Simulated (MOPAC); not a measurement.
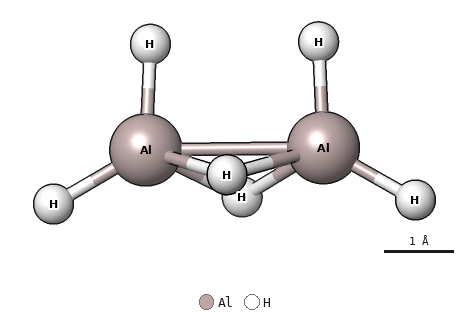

The structure as given in the input (ball-and-stick view, seen on its broad side). Sticks mark near contacts.

**Polarizability calculation, with input and output: Al$_{2}$H$_{6}$**

Al$_{2}$H$_{6}$, computed with MNDOD, closed shell (MOPAC 23.2.5).

The geometry comes from this level: GFN2-xTB.

## Input file (input.mop)
```
MNDOD 1SCF STATIC AUX(PRECISION=6) THREADS=1


Al    -0.352220 +1     0.504670 +1    -1.140050 +1
H     -0.405500 +1     1.657990 +1    -2.182450 +1
H     -1.047740 +1    -0.865200 +1    -1.376770 +1
H     -0.714070 +1     0.919060 +1     0.615110 +1
Al     0.405410 +1    -0.405650 +1     1.163050 +1
H      1.156470 +1    -0.196140 +1     2.508820 +1
H     -0.298360 +1    -1.740920 +1     0.792220 +1
H      1.256010 +1     0.126190 +1    -0.379940 +1
```

Run as:
```bash
mopac input.mop
```

## Log
```
MOPAC v23.2.5
MNDOD CALCULATION RESULTS

 *  MNDOD      - The MNDOD Hamiltonian to be used
 *  STATIC     - CALCULATE STATIC FIELD POLARIZABILITIES
 *  1SCF       - DO 1 SCF AND THEN STOP
 *  THREADS=1  - MULTI-THREADING NOT USED
 *  AUX        - OUTPUT AUXILIARY INFORMATION
MNDOD 1SCF STATIC AUX(PRECISION=6) THREADS=1

   ATOM   CHEMICAL          X               Y               Z
  NUMBER   SYMBOL      (ANGSTROMS)     (ANGSTROMS)     (ANGSTROMS)

     1      Al         -0.35222000  *   0.50467000  *  -1.14005000  *
     2       H         -0.40550000  *   1.65799000  *  -2.18245000  *
     3       H         -1.04774000  *  -0.86520000  *  -1.37677000  *
     4       H         -0.71407000  *   0.91906000  *   0.61511000  *
     5      Al          0.40541000  *  -0.40565000  *   1.16305000  *
     6       H          1.15647000  *  -0.19614000  *   2.50882000  *
     7       H         -0.29836000  *  -1.74092000  *   0.79222000  *
     8       H          1.25601000  *   0.12619000  *  -0.37994000  *

          CARTESIAN COORDINATES

    NO.       ATOM           X           Y           Z

     1        Al         -0.3522      0.5047     -1.1401
     2         H         -0.4055      1.6580     -2.1825
     3         H         -1.0477     -0.8652     -1.3768
     4         H         -0.7141      0.9191      0.6151
     5        Al          0.4054     -0.4057      1.1630
     6         H          1.1565     -0.1961      2.5088
     7         H         -0.2984     -1.7409      0.7922
     8         H          1.2560      0.1262     -0.3799

           Empirical Formula: H6 Al2  =     8 atoms

      MOLECULAR POINT GROUP   :   C2v

      RHF CALCULATION, NO. OF DOUBLY OCCUPIED LEVELS = 6

 -------------------------------------------------------------------------------
 MNDOD 1SCF STATIC AUX(PRECISION=6) THREADS=1

     1SCF WAS SPECIFIED, SO BFGS WAS NOT USED
     SCF FIELD WAS ACHIEVED

                              MNDOD CALCULATION

          FINAL HEAT OF FORMATION =         41.99285 KCAL/MOL =     175.69810 KJ/MOL

          COSMO AREA              =        115.28 SQUARE ANGSTROMS
          COSMO VOLUME            =        107.10 CUBIC ANGSTROMS

          IONIZATION POTENTIAL    =         11.640436 EV
          HOMO LUMO ENERGIES (EV) =        -11.640  0.204
          NO. OF FILLED LEVELS    =          6
          MOLECULAR WEIGHT        =         60.0105         POINT GROUP:  C2v

          MOLECULAR DIMENSIONS (Angstroms)

            Atom       Atom       Distance
            H     6    H     2     5.28068
            H     7    H     4     2.40941
            H     3    H     8     2.06528

          SCF CALCULATIONS        =          1

          WALL-CLOCK TIME         =      0.016 SECONDS
          COMPUTATION TIME        =      0.012 SECONDS

   ATOM   CHEMICAL          X               Y               Z
  NUMBER   SYMBOL      (ANGSTROMS)     (ANGSTROMS)     (ANGSTROMS)

     1      Al         -0.35222000  *   0.50467000  *  -1.14005000  *
     2       H         -0.40550000  *   1.65799000  *  -2.18245000  *
     3       H         -1.04774000  *  -0.86520000  *  -1.37677000  *
     4       H         -0.71407000  *   0.91906000  *   0.61511000  *
     5      Al          0.40541000  *  -0.40565000  *   1.16305000  *
     6       H          1.15647000  *  -0.19614000  *   2.50882000  *
     7       H         -0.29836000  *  -1.74092000  *   0.79222000  *
     8       H          1.25601000  *   0.12619000  *  -0.37994000  *

                             CARTESIAN COORDINATES

   1   Al       -0.352220000     0.504670000    -1.140050000
   2    H       -0.405500000     1.657990000    -2.182450000
   3    H       -1.047740000    -0.865200000    -1.376770000
   4    H       -0.714070000     0.919060000     0.615110000
   5   Al        0.405410000    -0.405650000     1.163050000
   6    H        1.156470000    -0.196140000     2.508820000
   7    H       -0.298360000    -1.740920000     0.792220000
   8    H        1.256010000     0.126190000    -0.379940000

           Empirical Formula: H6 Al2  =     8 atoms

      MOLECULAR POINT GROUP   :   C2v

                  EIGENVALUES
 -17.19263 -13.85500 -12.88792 -12.82634 -12.43933 -11.64044   0.20446   0.54380
   1.41900   1.53040   2.15333   2.17397   2.55629   3.22432  11.66270  11.83206
  12.90376  13.13402  13.32591  13.70462  13.76415  14.25559  14.57042  14.68847

              NET ATOMIC CHARGES AND DIPOLE CONTRIBUTIONS

  ATOM NO.   TYPE          CHARGE      No. of ELECS.   s-Pop       p-Pop       d-Pop
    1         Al           0.806536        2.1935     0.81173     1.20219     0.17955
    2          H          -0.268961        1.2690     1.26896
    3          H          -0.247228        1.2472     1.24723
    4          H          -0.290810        1.2908     1.29081
    5         Al           0.807058        2.1929     0.81202     1.20142     0.17950
    6          H          -0.268907        1.2689     1.26891
    7          H          -0.246803        1.2468     1.24680
    8          H          -0.290886        1.2909     1.29089
 DIPOLE           X         Y         Z       TOTAL
 POINT-CHG.     0.078     0.125     0.038     0.152
 HYBRID         0.425     0.809     0.182     0.931
 SUM            0.502     0.934     0.220     1.083

          ATOMIC ORBITAL ELECTRON POPULATIONS

     Atom    s        px        py        pz      x^2-y^2     xz        z^2       yz        xy
    1 Al   0.81173   0.27908   0.54336   0.37974   0.03380   0.02678   0.05134   0.04930   0.01832
    2  H   1.26896
    3  H   1.24723
    4  H   1.29081
    5 Al   0.81202   0.32513   0.42423   0.45206   0.00902   0.05191   0.05127   0.02664   0.04066
    6  H   1.26891
    7  H   1.24680
    8  H   1.29089

    THE F-F METHOD IS PERFORMED USING BOTH AN ENERGY
    AND DIPOLE MOMENT EXPANSION.  THESE RESULTS ARE
    LISTED BELOW AS "H.o.F." AND "Dipole", RESPECTIVELY.

          MOLECULAR WEIGHT =   60.01

          ROTATIONAL CONSTANTS IN CM(-1)

          A =    1.78372641   B =    0.15277380   C =    0.14754962

           PRINCIPAL MOMENTS OF INERTIA IN UNITS OF 10**(-40)*GRAM-CM**2

          A =       15.6941   B =      183.2382   C =      189.7259

 ROTATION MATRIX FOR ORIENTATION OF MOLECULE:

         0.293037    0.450347   -0.843396
        -0.351533    0.871081    0.342991
         0.889131    0.195973    0.413571

          CARTESIAN COORDINATES

    NO.       ATOM         X         Y         Z

     1        Al       -1.2948    0.0079   -0.0007
     2         H       -2.6427    0.7843    0.0087
     3         H       -1.2275   -1.5450    0.0181
     4         H        0.0141    0.5499    1.1725
     5        Al        1.2950    0.0075    0.0005
     6         H        2.6380    0.7920   -0.0045
     7         H        1.2284   -1.5452   -0.0172
     8         H       -0.0147    0.5515   -1.1726

 ENERGY OF "REORIENTED" SYSTEM WITHOUT FIELD:       41.99285 Kcal/mol

 APPLIED ELECTRIC FIELD MAGNITUDE:         0.10284 VOLTS PER ANGSTROM
    Step  1 of 36 done (+X)
    Step  2 of 36 done (-X)
    Step  3 of 36 done (+2X)
    Step  4 of 36 done (-2X)
    Step  5 of 36 done (+Y)
    Step  6 of 36 done (-Y)
    Step  7 of 36 done (+2Y)
    Step  8 of 36 done (-2Y)
    Step  9 of 36 done (+Y+X)

                     H.o.F.         Dipole

     X             -0.005169      -0.005172
     Y             -0.393459      -0.393451
     X              0.003741       0.003757

 MAGNITUDE:         0.393510       0.393503  (A.U.)
                    1.000130       1.000111  (DEBYE)

 Polarizability Tensor from Heat of Formation:

                     1          2          3
 ------------------------------------------
          1  61.083935
          2   0.033451  33.947316
          3   0.055281  -0.007393  26.485178

    ROOT NO.    1           2           3

            26.48508    33.94728    61.08406

         1  -0.00160    -0.00123    -1.00000
         2   0.00100     1.00000    -0.00123
         3   1.00000    -0.00100    -0.00160

 Polarizability Tensor from Dipole Moment:

                     1          2          3
 ------------------------------------------
          1  61.088904
          2   0.029075  33.947911
          3   0.069032  -0.010553  26.480341

    ROOT NO.    1           2           3

            26.48019    33.94789    61.08907

         1  -0.00200    -0.00107    -1.00000
         2   0.00142     1.00000    -0.00107
         3   1.00000    -0.00142    -0.00199

 Average Polarizability from:     H.o.F         Dipole
                               40.505476      40.505719  A.U.
                                6.002101       6.002137  ANG.**3
                            1.200388D-23   1.200395D-23  ESU

 *                    *
 * JOB ENDED NORMALLY *
 *                    *

 TOTAL JOB TIME:             0.14 SECONDS

 == MOPAC DONE ==
```

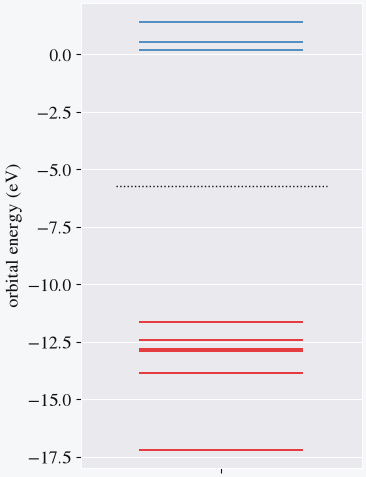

Orbital energies near the frontier; the dotted line parts filled from empty levels, and levels within 0.02 eV of each other stand side by side. Highest filled −11.64 eV, lowest empty 0.20 eV, 11.84 eV apart.

## Key numbers

- outcome: converged
- heat of formation: 41.99 kcal/mol
- basis functions: 24
- HOMO: −11.64 eV
- LUMO: 0.20 eV
- dipole moment: 1.08 D
- hardware: 1 thread of Arm Neoverse N1, 16 GiB of memory available, shared host
- peak memory: 0.12 GiB

## Remarks

MOPAC's energies along a path are heats of formation.
